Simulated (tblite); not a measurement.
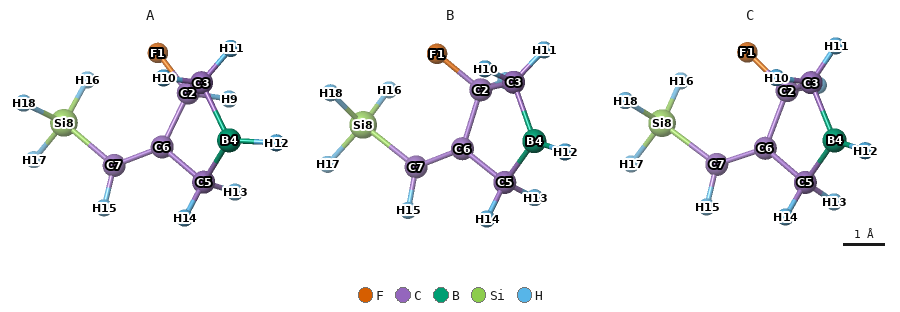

3 geometries from one relaxation of C$_{5}$H$_{10}$BFSi, in shuffled order. The picture is a ball-and-stick view, seen at a tilt.

These are results of GFN2-xTB geometry optimisation, gas phase (tblite 0.8.0), not measurements. 

### Order the frames from highest to lowest energy.

A, C, B. They are steps 0, 24, 92, at +0.854 eV, +0.078 eV relative to the last. After 92 geometry steps the energy has fallen by 0.854 eV. F1 moves most after the best rigid fit: 0.83 Å. Largest moves by element: F 0.83 Å, H 0.77 Å, C 0.30 Å, Si 0.18 Å, B 0.13 Å. Near-neighbour distances that change, for instance: C7–Si8 1.824 → 1.883 Å, C2–C6 1.468 → 1.509 Å, C3–B4 1.609 → 1.572 Å, B4–H12 1.195 → 1.166 Å. Bond angles that change, for instance: H13–C5–H14 115.2° → 105.2°, H10–C3–H11 113.5° → 105.8°, F1–C2–H9 112.9° → 105.4°. Among other motions, torsion angles change about C2–C6 by about 30°, C2–C3 by about 25°.

The GFN2-xTB geometry optimisation behind this (18 atoms in its input) took 0.66 s on one thread of Arm Neoverse V1, with a peak memory of 0.18 GiB. The host was shared with other jobs, which can slow a run.
